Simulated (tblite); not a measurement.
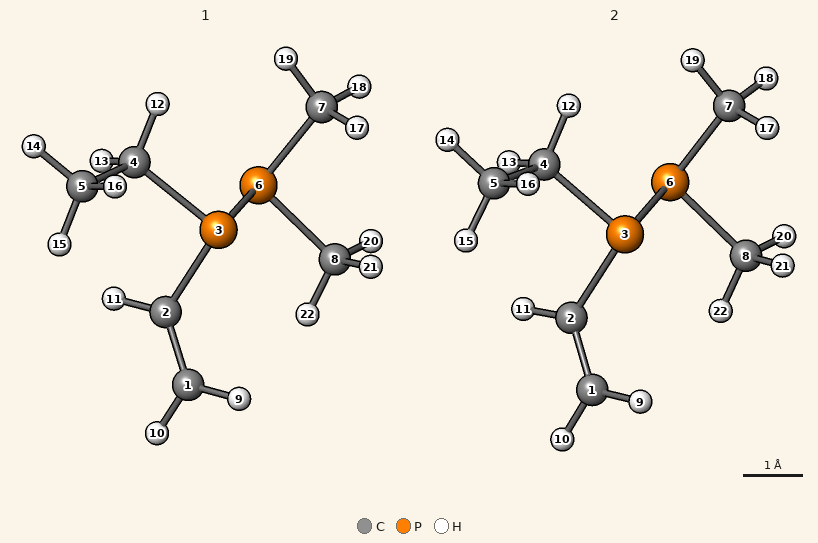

Two geometries of C$_{6}$H$_{14}$P$_{2}$, drawn at one scale. One is the start of a relaxation, the other its converged end. The picture is a ball-and-stick view, seen at a tilt.

Level of theory: GFN2-xTB geometry optimisation, gas phase in tblite. 

Q: Which of the two is the end point?

A: Structure 1 is the relaxed one. The energy falls by 16.1 kJ/mol in 92 geometry steps. H11 moves most after the best rigid fit: 0.25 Å. By element the largest moves are H 0.25 Å, C 0.16 Å, P 0.10 Å. Some distances before and after: P3–P6 2.308 → 2.203 Å, C2–P3 1.858 → 1.820 Å, P6–C7 1.831 → 1.855 Å, P3–C4 1.848 → 1.867 Å. Bond angles that change, for instance: P3–C2–H11 121.2° → 116.6°, C1–C2–P3 118.8° → 122.6°, H20–C8–H21 107.0° → 109.6°. Cost: 0.82 s on 1 thread of Arm Neoverse V1 (shared host).
